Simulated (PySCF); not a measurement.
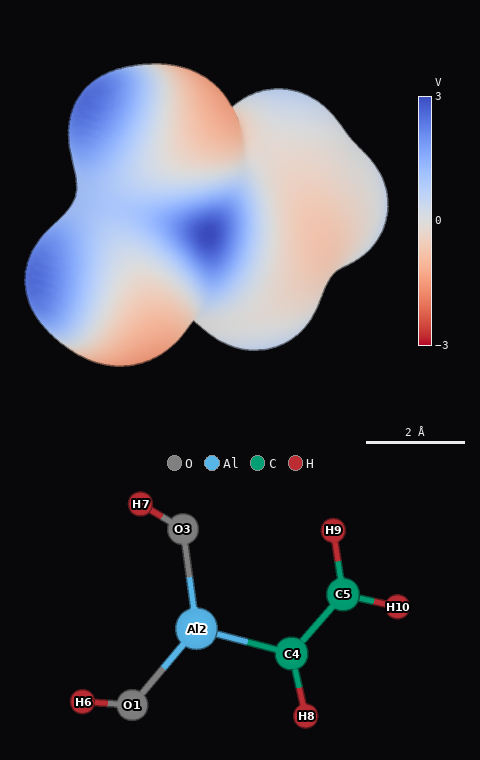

The picture shows: C2H5AlO2 (SMILES C=[CH][Al]([OH])[OH]). The electrostatic potential painted on the density surface at 0.002 e/bohr³, seen at a tilt; the colour scale runs from red (negative) to blue (positive). The bare structure is drawn below in the same view.

Geometry: PBE0-D3(BJ)/def2-SVP.

These are results of PBE0/pcSseg-2, SCF density, gas phase, non-relativistic (PySCF 2.14.0), not measurements.

Input file:

```
{"job": {"kind": "nmr", "xc": "PBE0", "basis": "pcSseg-2"}, "charge": 0, "multiplicity": 1}
O     -0.063003    -2.436711    -0.361811
Al    -0.355478    -0.771200    -0.181787
O     -1.878040    -0.043702    -0.392705
C      1.096194     0.406275     0.292543
C      0.896186     1.725650     0.435797
H     -0.671878    -3.127831    -0.620061
H     -2.716491    -0.436826    -0.630363
H      2.116376     0.032187     0.453325
H     -0.092038     2.179320     0.292262
H      1.703566     2.420370     0.702526
```

Launched as:

```sh
OMP_NUM_THREADS=1 python cluster_run.py task.json out
```

> Which sites attract a positive test charge, and which a negative one?

A positive charge is drawn to the negative regions and a negative charge to the positive ones. The most negative region (about −1.5 V) lies over O1, the most positive (about +2.9 V) over Al2. O1 is a likely acceptor of a hydrogen bond.

Time and hardware: the PBE0/pcSseg-2 NMR shielding run behind this (10 atoms in its input) took 29 s of wall time on one thread of Intel Xeon Platinum 8488C, with a peak memory of 0.93 GiB. The host was shared with other jobs, which can slow a run.
